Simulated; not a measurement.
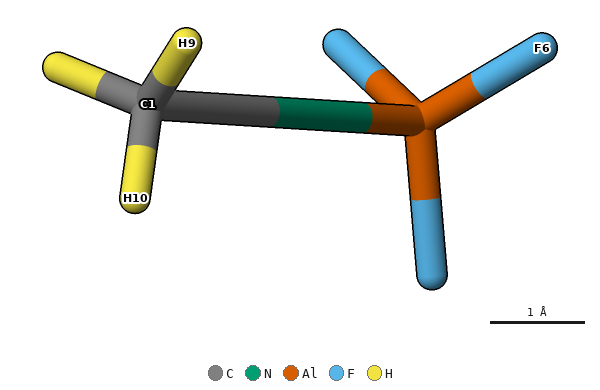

Fig. 1: The structure as given in the input (stick view, seen at a tilt; atoms are numbered from 1 in the order of the input). Sticks mark near contacts.

## Single-point calculation of C$_{2}$H$_{3}$AlF$_{3}$N

C$_{2}$H$_{3}$AlF$_{3}$N, set up with RKS PBEsol-d3bjatm/x2c-TZVPPall.

The geometry comes from this level: PBE0-D4/def2-TZVP.

Input file
```yaml
crystal:
  periodic: [false, false, false]
  atoms:
    - {symbol: C, position_ang: [-0.166812, -1.192201, 1.853876]}
    - {symbol: C, position_ang: [-0.052286, -0.418203, 0.645413]}
    - {symbol: N, position_ang: [0.038248, 0.195229, -0.312485]}
    - {symbol: Al, position_ang: [0.194617, 1.257690, -1.971518]}
    - {symbol: F, position_ang: [1.834707, 1.269606, -2.176181]}
    - {symbol: F, position_ang: [-0.502340, 2.678391, -1.494129]}
    - {symbol: F, position_ang: [-0.675599, 0.321670, -3.019684]}
    - {symbol: H, position_ang: [-0.618850, -2.158720, 1.625299]}
    - {symbol: H, position_ang: [-0.793288, -0.657942, 2.570018]}
    - {symbol: H, position_ang: [0.824802, -1.346620, 2.282292]}
basis:
  gaussian: {orbitals: x2c-TZVPPall, fitting: {mean_field: cc-pVTZ-jkfit}}
hamiltonian: {xc: {name: PBEsol}, dispersion: d3bjatm}
multiplicity: 3
```

Launch command:
```bash
dft run in.yaml --threads 2 --pin off --events-out ev --progress --plain --max-ram 32768MiB --backend cpu
```

Log
```
Error: YAML parse error: error: line 17 column 1: unknown field `multiplicity`, expected one of crystal, accuracy, basis, kpoints, hamiltonian, magnetization, projection, total_charge, correlation, batch, efield, external_charges, scf, relax, neb, saddle, md, ramp, phonons, dielectric, real_time, elastic, magnetic_configurations, gw, evaluate, workflow, output, checkpoint, execution
  --> <input>:17:1
   |
15 |   gaussian: {orbitals: x2c-TZVPPall, fitting: {mean_field: cc-pVT…
16 | hamiltonian: {xc: {name: PBEsol}, dispersion: d3bjatm}
17 | multiplicity: 3
   | ^ unknown field `multiplicity`, expected one of crystal, accuracy, basis, kpoints, hamiltonian, magnetization, projection, total_charge, correlation, batch, efield, external_charges, scf, relax, neb, saddle, md, ramp, phonons, dielectric, real_time, elastic, magnetic_configurations, gw, evaluate, workflow, output, checkpoint, execution
```

What the run reported

```csv
quantity,value
outcome,refused by the program
hardware,"2 CPU threads, shared host"
```

Diagnosis

A setting was made wrong on purpose: key. The program refused the input: “YAML parse error: error: line 17 column 1: unknown field `multiplicity`, expected one of crystal, accuracy, basis, kpoints, hamiltonian, magnetization, projection, total_charge, correlation, batch, efield, external_charges, scf, relax, neb, saddle, md, ramp, phonons, dielectric, real_time, elastic, …”

Cost: the run behind this (10 atoms in its input) lasted 0.05 s of wall time on 4 threads of Arm Neoverse V2. The machine was shared with other jobs. The program was a development build.
